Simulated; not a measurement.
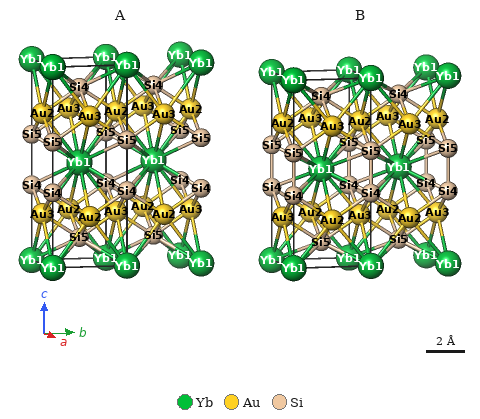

Two geometries of solid YbSi2Au2 (a generated structure, set up in I4/mmm) (coarse preliminary run), drawn at one scale. One is the start of a relaxation, the other its converged end. A ball-and-stick model of the conventional cell (2 times the calculation's cell), repeated 1 × 2 × 1 with one cell outlined, seen slightly off an axis. Lengths and directions refer to the drawn axes.

Theory: DFT PBE, scalar-relativistic, plane waves, PAW. Settings: plane-wave cutoff 420 eV; k-point mesh 6 × 6 × 6; occupations gaussian; smearing width 0.1 eV; no spin polarisation; cell and atoms relaxed; force threshold 0.05 eV/Å; at most 80 steps.

Which of the two is the end point?

Structure B is the relaxed one. After 3 accepted moves (4 points after the start) the energy has fallen by 151 meV per atom. Largest force component: 2.5 eV/Å at the start, 0.0026 eV/Å at the end. Pressure: 5.93 GPa at the start and −0.16 GPa at the end. At 1 point the geometry stayed and the basis and grid were re-selected for the new cell (energy shift of 0.1 meV per atom at most each time). The largest moves relative to the cell, 0.13 Å, are those of Si4 and Si5. Si4 goes along +c. Yb and Au stay in place. The drawn cell changes as follows: a = b 4.145 → 4.317 Å (+4.1 %), c 10.856 → 10.156 Å (−6.4 %); the volume changes by +1.5 %. Among the contacts that change: Si4–Si5 2.736 → 2.296 Å, Au2–Si4 2.471 → 2.568 Å, Yb1–Au2 3.415 → 3.333 Å, Yb1–Si4 3.235 → 3.261 Å. The space group stays I4/mmm (No. 139).

Limits of the set-up: 4f states are treated without a Hubbard U.

Timing: the PBE cell relaxation behind this (5 atoms in its input) took 7.7 s (wall time) on 8 threads of Arm Neoverse V1, with a peak memory of 0.6 GiB. Command: `dft run input.yaml --threads 8 --pin off --max-ram 14336MiB --backend cpu --events-out ev --progress --plain --runs-dir out`. The host was shared, and the program was a development build.
